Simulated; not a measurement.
## From PBEsol to G0W0: SnO2 (2H monolayer)

How far does one-shot GW move the PBEsol gap of SnO2 (2H monolayer)?

Main program and level: unnamed code; PBEsol, then G0W0 on it, plane waves, PAW.

## (1) The starting structure

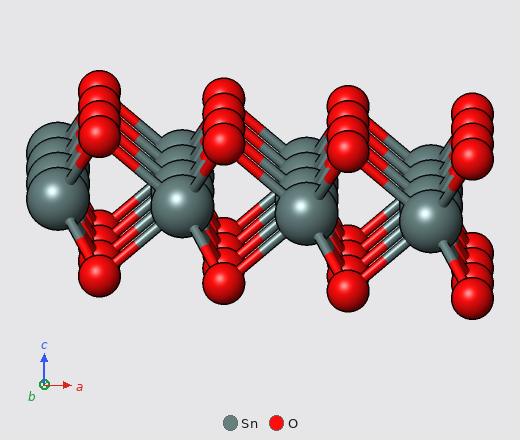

The starting structure, seen nearly edge on (tin teal, oxygen red). 4×4×1 cells are drawn.

The cell holds 3 atoms: 1 Sn and 2 O. Cell: a = 2.605 Å, b = 2.605 Å, c = 32.300 Å, α = 90.0°, β = 90.0°, γ = 120.0°. Vacuum lies along c.

The start is a generated structure, not a measured one. The Coulomb interaction is cut off across the vacuum.

The logs state that the PAW files were generated under PBE.

## (2) Relaxation

The structure is relaxed first.

This step: DFT, PBEsol, plane waves, PAW; PAW set soft_1.

The input, input.yaml:

```yaml
crystal:
  lattice:
    - [2.60473952, 0.0, 0.0]
    - [-1.30236976, 2.2557705946, 0.0]
    - [0.0, 0.0, 32.3]
  atoms:
    - { symbol: Sn, position: [0.3333333333, 0.6666666667, 0.5] }
    - { symbol: O, position: [0.6666666667, 0.3333333333, 0.5393685796] }
    - { symbol: O, position: [0.6666666667, 0.3333333333, 0.4606314204] }
  periodic: [true, true, false]
kpoints:
  mp_grid: { grid: [9, 9, 1] }
hamiltonian:
  xc: pbesol
  pseudopotentials: { kind: paw, paw: { folder: soft_1 }, xc_functional: pbe }
scf:
  occupations: { method: fermi_dirac, width: 0.02 }
relax:
  f_tol: 0.01
  max_steps: 100
  cell: {}
```

On the command line:

```console
dft run input.yaml --threads 8 --pin off --max-ram 17510MiB --backend cpu --events-out ev --progress --plain --runs-dir out
```

Numbers of over 12 decimals in the logs are rounded to 6 here.

The program printed:

```text
Engine: dft, aarch64-unknown-linux-gnu
Pseudopotentials: kind: paw
Pseudopotential: Sn, paw, valence charge 14, recommended cutoff 420 eV (normal), soft_1/Sn.paw
Pseudopotential: O, paw, valence charge 6, recommended cutoff 420 eV (normal), soft_1/O.paw
Functional definition: PBEsol
  exchange = pbesol_x
  correlation = pbesol_c
Crystal: 3 atoms, lattice volume = 189.785 Å³
Basis set: ecut = 420 eV, 3797 PW (Γ), exchange–correlation on 36×36×432 points (8 copies of the dense FFT grid, shifted against one another)
Bands: 17, of which v1, the nominal top of the filled ones, is band 13 counted from 1 (12 counted from 0)
Symmetry: 12 space group operations
Space group: P-6m2 (ITA 187), of the structure as read, at distance tolerance 5.7e-5 Å
k-points: 12 of 81 (time reversal used)
Non-local potential: Sn, projectors of the file, l = 0: 2, l = 1: 2, l = 2: 2, l = 3: 1
Non-local potential: O, projectors of the file, l = 0: 2, l = 1: 2, l = 2: 1
PAW form: soft (Blöchl's): semilocal exchange-correlation on the pseudo side does not see the compensation charge
PAW frozen core: Sn, regenerated for the run's functional, and the local potential with it (the file was generated under x = pbe(κ = 0.804, μ = 0.219515), c = pbe(β = 0.066725))
PAW frozen core: O, regenerated for the run's functional, and the local potential with it (the file was generated under x = pbe(κ = 0.804, μ = 0.219515), c = pbe(β = 0.066725))
PAW one-centre angular grid: Sn, 590 points (default); XC on 64 Gauss nodes
PAW one-centre angular grid: O, 110 points (default); XC on 64 Gauss nodes
Initial density: superposition of atomic densities (neutral atoms: chi_scale 0, normalization atom)
Initial wavefunctions: pseudopotential atomic-orbital guess
Functional: x = pbesol(κ = 0.804, μ = 0.123457), c = pbesol(β = 0.046)
SCF iter   1: F=—  HF=-7068.404361 eV  |F-HF|=—  |Δ(HF+E_count)|=         —  Δρ=6.72e-2  dr2=8.95e0  ethr=3.10e-3  ⟨swp⟩=21.9  Hψ=2727  notcnv=0
preconditioner: auto → Resta (q_TF=auto, 1.959 Å⁻¹)  ε∞=1.4  [insulator: Δε(μ)=3.730 eV  Ē_g=21.523 eV  σ=0.020 eV  W_gap=1.00  n_scr=20 (ndim 8)  ℏωp=13.7 eV  f_vac=0.816  D(μ)=0.00/eV (n_scr^D=0)  ε∞_Penn≈1.4  vacuum switching on, ρ_ref=3.4e-2 e/Å³]
SCF iter   2: F=—  HF=-7066.437530 eV  |F-HF|=—  |Δ(HF+E_count)|=    1.97e0  Δρ=3.46e-2  dr2=1.84e0  ethr=3.10e-3  ⟨swp⟩=7.8  Hψ=974  notcnv=0  defer=2
SCF iter   3: F=—  HF=-7065.960749 eV  |F-HF|=—  |Δ(HF+E_count)|=   4.77e-1  Δρ=1.01e-2  dr2=8.66e-2  ethr=3.10e-3  ⟨swp⟩=5.9  Hψ=707  notcnv=0
SCF iter   4: F=—  HF=-7065.954691 eV  |F-HF|=—  |Δ(HF+E_count)|=   6.06e-3  Δρ=1.33e-3  dr2=3.30e-3  ethr=3.33e-4  ⟨swp⟩=5.2  Hψ=592  notcnv=0
SCF iter   5: F=—  HF=-7065.954280 eV  |F-HF|=—  |Δ(HF+E_count)|=   4.11e-4  Δρ=2.68e-4  dr2=1.25e-4  ethr=1.27e-5  ⟨swp⟩=5.8  Hψ=675  notcnv=0  defer=1
SCF iter   6: F=—  HF=-7065.954300 eV  |F-HF|=—  |Δ(HF+E_count)|=   2.05e-5  Δρ=6.26e-5  dr2=3.38e-6  ethr=4.80e-7  ⟨swp⟩=3.7  Hψ=518  notcnv=0
SCF iter   7: F=—  HF=-7065.954397 eV  |F-HF|=—  |Δ(HF+E_count)|=   9.69e-5  Δρ=1.17e-5  dr2=1.73e-7  ethr=1.30e-8  ⟨swp⟩=3.8  Hψ=569  notcnv=0
SCF iter   8: F=-7065.954397 eV  HF=-7065.954397 eV  |F-HF|=1.00e-9  |Δ(HF+E_count)|=   2.50e-8  Δρ=1.75e-6  dr2=4.19e-9  ethr=3.85e-10  ⟨swp⟩=9.5  Hψ=1273  notcnv=0
SCF 1 converged in 8 iterations: F = -7065.954397 eV  dr2 = 4.19e-9
  greatest PAW one-centre occupation: 0.998 electrons in one spin orbital (limit 2), on the Sn atom at site 0 (counted from 0), in its partial waves of l = 2
relax step   1: F+E_penalty+E_count = -7065.95439744 eV  Δ(F+E_penalty+E_count) = +0.000e0 eV  max|allowed force component| = 1.864e0 eV/Å  Δτ_max = 0.0000 Å  P = +69.528 N/m  Ω = 189.785 Å³  fix = [c, alpha, beta]  reactions: c +0.000 N/m  (8 SCF iters, dr2 threshold 1.00e-7 eV, accepted)
[... from here on, the SCF cycles and remarks between the steps are left out ...]
relax step   2: F+E_penalty+E_count = -7067.90695158 eV  Δ(F+E_penalty+E_count) = -1.953e0 eV  max|allowed force component| = 6.741e-1 eV/Å  Δτ_max = 0.0068 Å  P = +39.288 N/m  Ω = 208.961 Å³  energy of the carried Pulay correction = -9.591e-3 eV  fix = [c, alpha, beta]  reactions: c +0.000 N/m  (7 SCF iters, dr2 threshold 3.00e-7 eV, accepted)
relax step   3: F+E_penalty+E_count = -7068.96918543 eV  Δ(F+E_penalty+E_count) = -1.062e0 eV  max|allowed force component| = 2.238e-1 eV/Å  Δτ_max = 0.0189 Å  P = +18.432 N/m  Ω = 228.883 Å³  energy of the carried Pulay correction = -1.863e-2 eV  fix = [c, alpha, beta]  reactions: c +0.000 N/m  (6 SCF iters, dr2 threshold 3.00e-7 eV, accepted)
relax step   4: F+E_penalty+E_count = -7069.36474812 eV  Δ(F+E_penalty+E_count) = -3.956e-1 eV  max|allowed force component| = 2.167e-1 eV/Å  Δτ_max = 0.0248 Å  P = +3.263 N/m  Ω = 249.352 Å³  energy of the carried Pulay correction = -2.707e-2 eV  fix = [c, alpha, beta]  reactions: c +0.000 N/m  (6 SCF iters, dr2 threshold 3.00e-7 eV, accepted)
relax step   5: F+E_penalty+E_count = -7069.37866692 eV  Δ(F+E_penalty+E_count) = -1.392e-2 eV  max|allowed force component| = 1.081e-1 eV/Å  Δτ_max = 0.0004 Å  P = +0.432 N/m  Ω = 253.724 Å³  energy of the carried Pulay correction = -2.878e-2 eV  fix = [c, alpha, beta]  reactions: c +0.000 N/m  (6 SCF iters, dr2 threshold 3.00e-7 eV, accepted)
relax step   6: F+E_penalty+E_count = -7069.37911945 eV  Δ(F+E_penalty+E_count) = -4.525e-4 eV  max|allowed force component| = 5.355e-3 eV/Å  Δτ_max = 0.0042 Å  P = +0.004 N/m  Ω = 254.270 Å³  energy of the carried Pulay correction = -2.899e-2 eV  fix = [c, alpha, beta]  reactions: c +0.000 N/m  (5 SCF iters, dr2 threshold 3.00e-7 eV, accepted)
relax step   7: F+E_penalty+E_count = -7069.58162799 eV  Δ(F+E_penalty+E_count) = -2.025e-1 eV  max|allowed force component| = 2.556e-2 eV/Å  Δτ_max = 0.0000 Å  P = +3.791 N/m  Ω = 254.270 Å³  fix = [c, alpha, beta]  reactions: c +0.000 N/m  stress off target by 3.79e0 N/m on what of the cell is left free  SCF on the basis re-selected at this cell (its energy is not comparable with the rows above)  (8 SCF iters)
relax step   8: F+E_penalty+E_count = -7069.60691872 eV  Δ(F+E_penalty+E_count) = -2.529e-2 eV  max|allowed force component| = 6.993e-3 eV/Å  Δτ_max = 0.0039 Å  P = +0.820 N/m  Ω = 260.618 Å³  energy of the carried Pulay correction = -2.498e-3 eV  fix = [c, alpha, beta]  reactions: c +0.000 N/m  (6 SCF iters, dr2 threshold 3.00e-7 eV, accepted)
relax step   9: F+E_penalty+E_count = -7069.60740902 eV  Δ(F+E_penalty+E_count) = -4.903e-4 eV  max|allowed force component| = 4.164e-3 eV/Å  Δτ_max = 0.0013 Å  P = -0.103 N/m  Ω = 262.760 Å³  energy of the carried Pulay correction = -3.465e-3 eV  fix = [c, alpha, beta]  reactions: c -0.000 N/m  (4 SCF iters, dr2 threshold 3.00e-7 eV, accepted)
relax step  10: F+E_penalty+E_count = -7069.60755567 eV  Δ(F+E_penalty+E_count) = -1.466e-4 eV  max|allowed force component| = 2.922e-4 eV/Å  Δτ_max = 0.0004 Å  P = +0.004 N/m  Ω = 262.501 Å³  energy of the carried Pulay correction = -3.345e-3 eV  fix = [c, alpha, beta]  reactions: c +0.000 N/m  (4 SCF iters, dr2 threshold 1.69e-8 eV, accepted)
relax step  11: F+E_penalty+E_count = -7069.61102508 eV  Δ(F+E_penalty+E_count) = -3.469e-3 eV  max|allowed force component| = 2.453e-4 eV/Å  Δτ_max = 0.0000 Å  P = +0.039 N/m  Ω = 262.501 Å³  fix = [c, alpha, beta]  reactions: c +0.000 N/m  stress off target by 3.94e-2 N/m on what of the cell is left free  SCF on the basis re-selected at this cell (its energy is not comparable with the rows above)  (6 SCF iters)
basis re-selected at this cell: Δ(F+E_penalty+E_count) = -3.469e-3 eV, ΔP = +0.036 N/m vs the last step (what re-selecting the basis moved, of the pressure what is left beyond the Pulay correction that the steps carried, after the strain that the cell walked since its last selection, with what the two solves' SCF thresholds leave and, on support functions, any second-order correction that the steps lacked; it is no m [...]
SCF converged after 6 iterations
Free energy (F): -7069.611025 eV
Harris-Foulkes:  -7069.611025 eV  (|F-HF|=4.37e-10)
Internal energy: -7069.611025 eV  (E = F + TS)
E sigma→0 (E₀):  -7069.611025 eV
Fermi energy:    -8.149520 eV
--- Per-component energies (eV) ---
  E_band       = -527.343745
  E_kinetic    = 504.384281
  E_local      = -53998.257289  (includes V_loc(G=0)·N_el)
  E_nonlocal   = 252.159777
  E_hartree    = 26693.943474
  E_xc         = -265.098149
  E_vxc        = -260.752813  (∫ρ·V_xc dr)
  E_paw        = -4611.728065  (= ΣΔE_a)
  E_vpaw       = -412.766339  (= ΣTr[D̂ρ^β])
  E_aug_tail   = 0.001714  (compensation charges beyond the density's cutoff)
  E_ewald      = 24354.627817
  E_core_change = 0.355415  (= ΣΔE_core)
  E_smearing   = -0.000000  (= −TS)
  E_closure    = 0.000000  (closes the sum)
  Σ components = -7069.611025   (vs F -7069.611025, Δ=0.00e0)
--- Forces (eV/Å), atoms counted from 1 ---
  atom   1  Sn     0.00000000    -0.00000000     0.00000000
  atom   2  O     -0.00000000     0.00000000     0.00024531
  atom   3  O     -0.00000000     0.00000000    -0.00024531
  max |Σ_I F_I| component: 5.55e-17 eV/Å
--- 2D stress c σ (N/m, compression-positive) ---
        0.039446      -0.000000      -0.000000
       -0.000000       0.039446       0.000000
       -0.000000       0.000000       0.000000
  P = ½ c Tr σ = 0.0394 N/m
--- Relaxed structure (9 steps of the walk, 9 accepted, 2 SCFs on fresh bases) ---
  F+E_penalty+E_count = -7069.61102508 eV   max|allowed force component| = 2.453e-4 eV/Å   (the final SCF, on the basis selected at the relaxed cell)
  cell:  # Å, volume = 262.5009 Å³
    - [3.063366, 2.5458872089327402e-17, 0]
    - [-1.531683, 2.652953, 0]
    - [0, 0, 32.3]
  atoms:
    - { symbol: Sn, position: [0.333333, 0.666667, 0.500000] }
    - { symbol: O, position: [0.666667, 0.333333, 0.537803] }
    - { symbol: O, position: [0.666667, 0.333333, 0.462197] }
```

Elapsed: 6.4 s, on 8 threads of Arm Neoverse V2, shared host; peak memory 0.6 GiB.

Relaxation path:

```tsv
step	energy less that of the first step (eV)	largest force component (eV/Å)	volume (Å³)
1	0.0000	1.8638	189.79
2	-1.9526	0.6741	208.96
3	-3.0148	0.2238	228.88
4	-3.4104	0.2167	249.35
5	-3.4243	0.1081	253.72
6	-3.4247	0.0054	254.27
7*	-3.6272	0.0256	254.27
8	-3.6525	0.0070	260.62
9	-3.6530	0.0042	262.76
10	-3.6532	0.0003	262.50
11*	-3.6566	0.0002	262.50
```

Relaxation steps marked * repeat the geometry before them on a plane-wave basis chosen anew for their cell, so energy and pressure can jump there.

The run keeps the 12 symmetry operations that it works with, so distortions that break them were not tested.

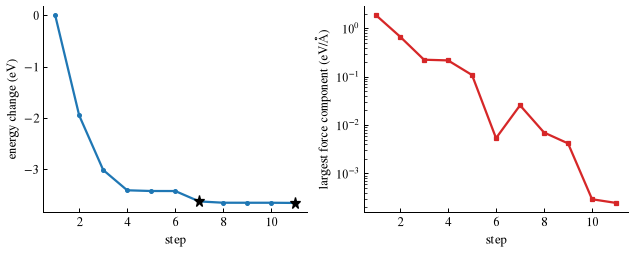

Energy and largest force along the relaxation. Stars mark steps on a basis chosen anew.

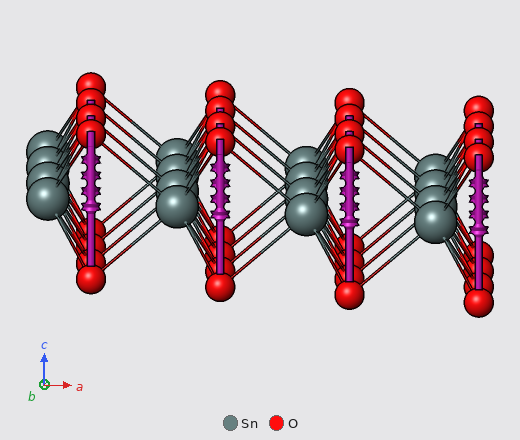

Displacements in the relaxation, exaggerated, measured against the changing cell; the longest in the cell stands for 0.05 Å. 4×4×1 cells are drawn.

```tsv
cell as run	before	after	change
a (Å)	2.605	3.063	+17.6 %
b (Å)	2.605	3.063	+17.6 %
```

The atoms that moved most (Å, along periodic axes as changes of fractional coordinates times the final cell, across vacuum about the mean position):

```tsv
atom	dx	dy	dz	length
O2	0.000	0.000	-0.051	0.051
O3	0.000	0.000	0.051	0.051
```

The relaxed structure:

```xyz
3
Lattice="3.0634 0.0000 0.0000 -1.5317 2.6530 0.0000 0.0000 0.0000 32.3000" Properties=species:S:1:pos:R:3
Sn    0.0000    1.7686   16.1500
O     1.5317    0.8843   17.3710
O     1.5317    0.8843   14.9290
```

## (3) Bands along the symmetry lines

Levels along a band path and on the mesh show where this functional puts the band edges.

The cell differs from the one that the last finished run ended in (c 32.300 → 28.100 Å).

The input, input.yaml:

```yaml
crystal:
  lattice:
    - [3.0633657874, 0.0, 0.0]
    - [-1.5316828937, 2.652952593, 0.0]
    - [0.0, 0.0, 28.1]
  atoms:
    - { symbol: Sn, position: [0.3333333333, 0.6666666667, 0.5] }
    - { symbol: O, position: [0.6666666667, 0.3333333333, 0.5434533073] }
    - { symbol: O, position: [0.6666666667, 0.3333333333, 0.4565466927] }
  periodic: [true, true, false]
kpoints:
  mp_grid: { grid: [9, 9, 1] }
  band_path:
    path:
      - [0, 0, 0]
      - [0.5, 0, 0]
      - [0.3333333333333, 0.3333333333333, 0]
      - [0, 0, 0]
    npoints: 10
hamiltonian:
  xc: pbesol
  pseudopotentials: { kind: paw, paw: { folder: soft_1 }, xc_functional: pbe }
scf:
  occupations: { method: fermi_dirac, width: 0.02 }
  n_extra_bands: 5
output:
  eigenvalues: true
  forces: true
  stress: true
  write_density: true
  write_potential: true
  elf: true
  volumetric_format: npy
```

The program printed:

```text
[...]
Crystal: 3 atoms, lattice volume = 228.368 Å³
Basis set: ecut = 420 eV, 4437 PW (Γ), exchange–correlation on 48×48×384 points (8 copies of the dense FFT grid, shifted against one another)
Bands: 18, of which v1, the nominal top of the filled ones, is band 13 counted from 1 (12 counted from 0)
Symmetry: 12 space group operations
[...]
k-points: 12 of 81 (time reversal used)
[...]
SCF iter   1: F=—  HF=-7072.195726 eV  |F-HF|=—  |Δ(HF+E_count)|=         —  Δρ=5.87e-2  dr2=9.59e0  ethr=3.10e-3  ⟨swp⟩=13.3  Hψ=1974  notcnv=0
[...]
SCF iter   7: F=-7069.611107 eV  HF=-7069.611106 eV  |F-HF|=1.70e-7  |Δ(HF+E_count)|=   9.99e-6  Δρ=3.91e-6  dr2=2.46e-8  ethr=3.85e-10  ⟨swp⟩=28.9  Hψ=2995  notcnv=0
SCF 1 converged in 7 iterations: F = -7069.611107 eV  dr2 = 2.46e-8
[...]
NSCF: frozen V_eff on 31 k-points
WARN: The output density's exchange-correlation potential varies sharply where the density is thin. Do not read a vacuum level from v_tot or v_xc, or from such a field of the output density. On a cell that repeats whose density bears no net charge and no dipole along the vacuum's axis use v_es (v_loc + v_h of the components); under efield.dipole_correction with no amplitude use v_es + v_field, which holds any externa [...]
SCF converged after 7 iterations
Free energy (F): -7069.611107 eV
[...]
Internal energy: -7069.611107 eV  (E = F + TS)
E sigma→0 (E₀):  -7069.611107 eV
Fermi energy:    -8.149347 eV
[...]
--- Forces (eV/Å), atoms counted from 1 ---
  atom   1  Sn    -0.00000000     0.00000000     0.00000000
  atom   2  O      0.00000000    -0.00000000     0.00038874
  atom   3  O      0.00000000    -0.00000000    -0.00038874
  max |Σ_I F_I| component: 1.85e-17 eV/Å
--- 2D stress c σ (N/m, compression-positive) ---
        0.039884       0.000000       0.000000
        0.000000       0.039884       0.000000
        0.000000       0.000000       0.000000
  P = ½ c Tr σ = 0.0399 N/m
--- Band table (eV; the first three rows and the last of 12) ---
  k-point 0: bands = [... 9 lower, -9.8903, -9.3345, -9.3345, -9.2366, -7.8188, -2.6919, -0.2640 (-0.2712°), -0.0530, ... 1 higher]
  k-point 1: bands = [... 9 lower, -10.0631, -9.8086, -9.3549, -9.1593, -7.1233, -2.0973, -0.0409 (-0.0464°), 0.2091, ... 1 higher]
  k-point 2: bands = [... 9 lower, -10.7872, -10.4840, -9.4062, -8.9703, -6.0644, -1.0384, -0.8105 (-0.8105°), 0.7143, ... 1 higher]
  k-point 11: bands = [... 9 lower, -11.9047, -11.6040, -10.5058, -8.5110, -3.6576, -3.5801, 1.4827, 2.0860, ... 1 higher]
  ° read free of the cell's end (the report's vacuum.weakly_bound_levels)
```

Wall time 1.7 s (8 threads); peak memory 0.59 GiB.

The column dr2 measures how far the density is from self-consistency, as an energy; F and HF (Harris–Foulkes) agree once it is small.

Numbers from this step:

```yaml
filled_bands: 13
gap: 0.6922 eV
valence_top_at: K
conduction_bottom_at: Γ
least_direct_gap: 1.418 eV
cell_height: 28.10 Å
thickness_between_outer_atoms: 2.442 Å
ionisation_potential_top_face: 8.511 eV
electron_affinity_top_face: 7.819 eV
```

Over mesh and path the gap is 0.692 eV, from k = (0.333, 0.333, 0.000) to k = Γ. The least direct gap found is 1.418 eV, at k = Γ. The program's warnings for this run: xc potential rough in thin density.

Electronic bands along the path, in eV, zero at the top of the highest nominally filled band:

```tsv
point	band 10	band 11	band 12	band 13	band 14	band 15	band 16	band 17
Γ	-1.38	-0.82	-0.82	-0.73	0.69	5.82	8.25	8.46
M	-3.57	-2.75	-0.99	-0.07	3.94	4.49	9.54	10.76
K	-3.39	-3.09	-1.99	0.00	4.85	4.93	9.99	10.60
Γ	-1.38	-0.82	-0.82	-0.73	0.69	5.82	8.25	8.46
```

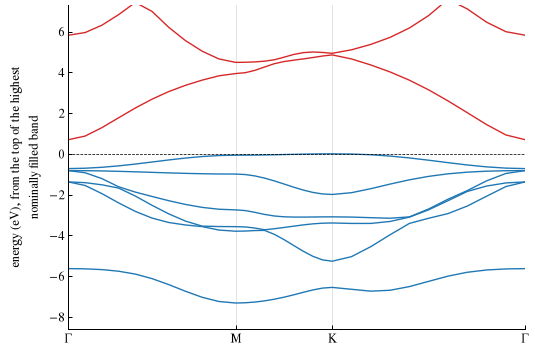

Electronic bands along the path; lines of filled and empty bands in two colours.

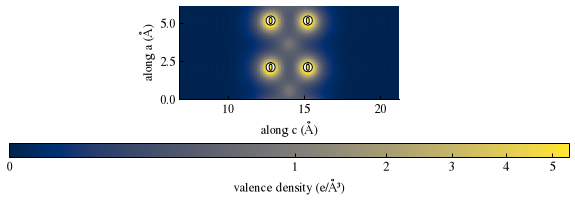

Valence density in the ca plane at fractional y = 0.333, with atoms of O within 0.2 Å of it. It is the smooth field of the valence electrons, not physical close to the nuclei. The colour scale is stretched toward low values. The far vacuum is left out of the map.

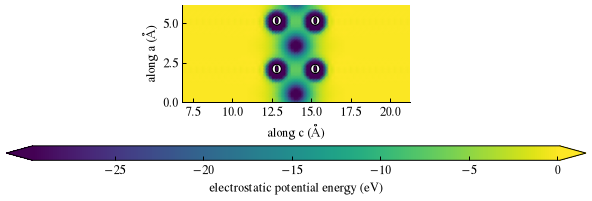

Electrostatic potential energy in the ca plane at fractional y = 0.333, with atoms of O within 0.2 Å of it. With pseudopotentials it is smooth inside the atoms' cores, unlike the true potential. The far vacuum is left out of the map.

(Part 1 of 2 ends here.)

[Paths, hosts, dates, memory and timing lines, banners, echoed tables and standing remarks are left out of the program output.]

[Logs are printed without paths, hosts, clocks, repeated set-up lines and the standing remarks that a program may print on its own settings, such as how far it seeks lower states.]

[Runs of the session that timed out or met a known fault of the program may be left out.]

[Cells called generated may have been cut or substituted from an entry of the Crystallography Open Database or the Materials Project.]

[Hosts, paths, dates, database ids (printed as entryN), source tags and the programs' standing remarks are cut or masked in the printed files.]
